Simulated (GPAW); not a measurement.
# Where the electrons go in Mn₃CuN

Mn₃CuN (space group Pm3̄m, No. 221), a = 3.833 Å. Plotted is the PBE density from GPAW (a 550 eV cutoff and 6 × 6 × 6 k-points) minus the superposed densities of free spherical atoms, in a plane that holds the shortest Mn–N distance. The geometry is the one relaxed with PBE. The run is spin-polarised and started ferromagnetic. Red marks more electrons than in the free atoms, blue fewer; grey discs hide the 0.65 Å about each nucleus in or near the plane.

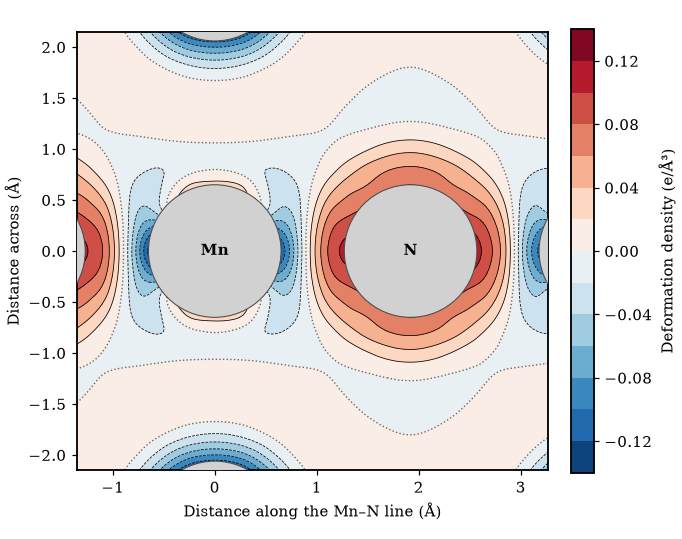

Mn and N are 1.92 Å apart. Halfway between them the deformation density is 0.037 e/Å³. Summed over the region nearest to each atom, the charges are N −0.32 e, Mn +0.05 e and Cu +0.17 e (positive: electrons lost). Charges counted in this way are much smaller than oxidation numbers. In the whole cell, more than half an ångström from the nuclei, the deformation density runs from −0.216 to 0.131 e/Å³. The run says nothing on whether this crystal structure is the stable one.

Unless a measurement is named, the values are calculated.

Cost of the run (GPAW, SCF and density, PBE, spin-polarised, Mn3CuN, 5 atoms, k-mesh 6×6×6, cutoff 550 eV): 67 s of wall time on 4 MPI ranks of Arm Neoverse N1, shared host.
